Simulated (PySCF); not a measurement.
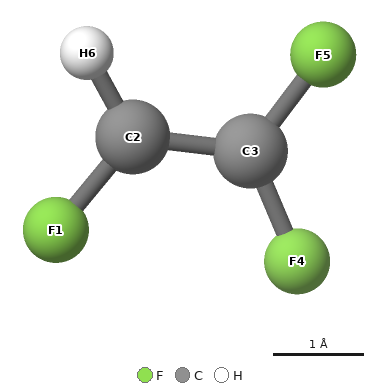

Starting structure of C2HF3. The picture is a ball-and-stick view, seen face on.

The start comes from MMFF94s.

All numbers below come from PBE0-D3(BJ)/def2-SVP geometry optimisation, gas phase (PySCF 2.14.0, density-fitted response routines).

```xyz
6

F     1.4648    0.9686    0.1607
C     0.6553   -0.1009    0.0546
C    -0.6637    0.0154   -0.0581
F    -1.2397    1.2348   -0.0693
F    -1.4267   -1.0924   -0.1614
H     1.2099   -1.0254    0.0735
```

> Where does the relaxation end?

Over 7 geometry steps the energy falls by 0.208 eV. Largest force component: 2.2 eV/Å at the start, 0.005 eV/Å at the end. The largest move after the best rigid fit is that of F4, 0.093 Å. Largest moves by element: F 0.093 Å, H 0.041 Å, C 0.036 Å. Near-neighbour distances that change, for instance: C3–F4 1.349 → 1.306 Å, F1–C2 1.345 → 1.327 Å, C2–H6 1.078 → 1.090 Å. Among the angles between lasting bonds that change: F4–C3–F5 120.0° → 112.3°, F1–C2–H6 111.8° → 116.7°, C2–C3–F4 120.2° → 125.0°. The run took about 19 core-seconds on a shared host.

Step by step:

```csv
step,"E − E(0), eV","largest force component, eV/Å"
0,0.0000,2.2103
1,-0.1429,0.7858
2,-0.1957,0.3575
3,-0.1976,0.5245
4,-0.2068,0.1466
5,-0.2073,0.0831
6,-0.2078,0.0109
7,-0.2078,0.0050
```

The structure at the end:

```xyz
6

F     1.4662    0.9814    0.1619
C     0.6891   -0.0897    0.0577
C    -0.6310    0.0246   -0.0550
F    -1.2860    1.1548   -0.0764
F    -1.4257   -1.0119   -0.1581
H     1.1874   -1.0593    0.0699
```

After the run, drawn alike:

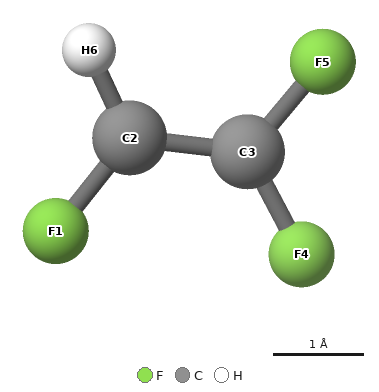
